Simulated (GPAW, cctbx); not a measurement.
# How the cutoff changes the density of Ta₂N

Ta₂N, trigonal, space group P3̄m1 (No. 164), a = 3.122 Å and c = 4.856 Å. Three structure factors of the conventional cell, by PBE in GPAW, with cutoffs from 300 eV to 750 eV on a 7 × 7 × 4 mesh. The geometry is the one relaxed with PBE.

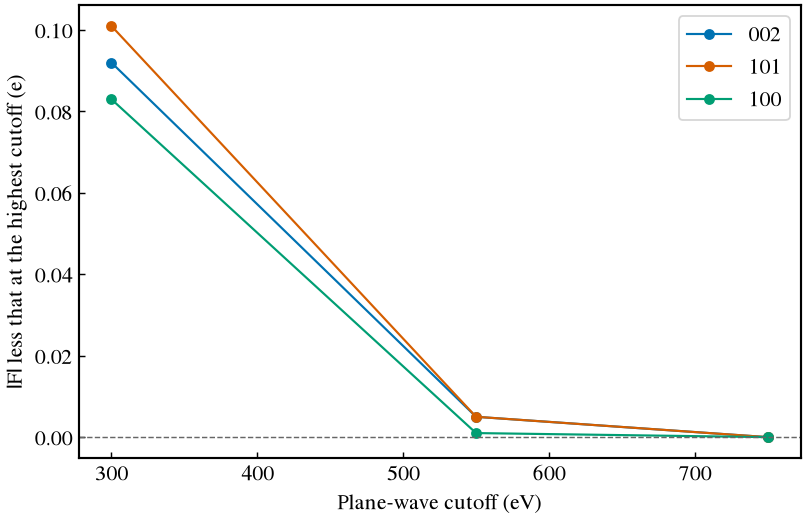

At 300 eV the worst of the three is off by 0.101 e from the last run. From 550 eV on, all three stay within 0.01 e of it. Bonding changes these structure factors by 0.52, 0.44 and 0.26 e.

Unless a measurement is named, the values are calculated.

Run times and hardware (Ta2N), on shared hosts:

| program | run | level | atoms | k-mesh | cutoff | hardware | runs | wall time |
| --- | --- | --- | --- | --- | --- | --- | --- | --- |
| GPAW | SCF and density | PBE | 3 | 7×7×4 | 550 eV | 4 MPI ranks of Arm Neoverse V1 | 1 | 9.4 s |
| cctbx | structure factors | – | – | – | – | 1 thread of Arm Neoverse V1 | 3 | 0.31 to 0.32 s each |
| GPAW | SCF and density | PBE | 3 | 7×7×4 | 300 eV | 4 MPI ranks of Arm Neoverse V1 | 1 | 6 s |
| GPAW | SCF and density | PBE | 3 | 7×7×4 | 750 eV | 4 MPI ranks of Arm Neoverse V1 | 1 | 10 s |

Each time is that of one step. Some steps read the files of earlier runs, which need not all be listed here.
